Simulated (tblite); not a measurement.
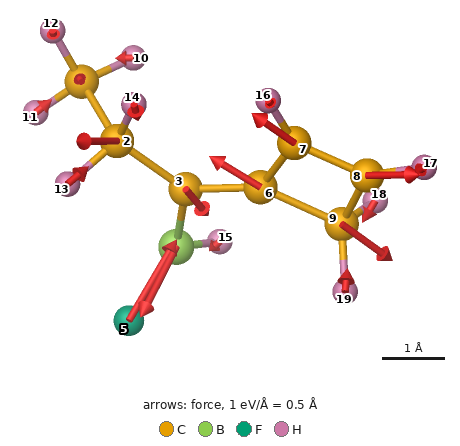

Starting geometry of C7H10BF with the computed forces as red arrows. Style: ball-and-stick. Shown from a free direction.

All numbers below come from tblite, GFN2-xTB geometry optimisation, gas phase. 

What follows when this structure is relaxed?

Answer. It isn't relaxed: the largest force vector, on the F atom, is 3.24 eV/Å. The final displacements have little in common with the starting forces (cosine between the two patterns 0.24). Over 123 geometry steps the energy falls by 20.3 kcal/mol. The largest moves after the best rigid fit, 1.09 Å, are those of F and H atoms. By element the largest moves are H 1.09 Å, F 1.09 Å, B 0.28 Å, C 0.25 Å. Near-neighbour distances that change, for instance: B–F 1.455 → 1.324 Å, C–C 1.476 → 1.528 Å, C–H 1.136 → 1.091 Å, C–C 1.469 → 1.512 Å. Bond angles that change, for instance: C–C–H 107.9° → 115.9°, B–C–C 115.0° → 121.0°, F–B–H 121.2° → 116.1°. Groups turn about B–C by about 60°, C–C by about 25°, C–C by about 20°.

Time and hardware: the GFN2-xTB geometry optimisation behind this (19 atoms in its input) took 0.91 s of wall time on one thread of Arm Neoverse V1, with a peak memory of 0.18 GiB. The host was shared with other jobs.
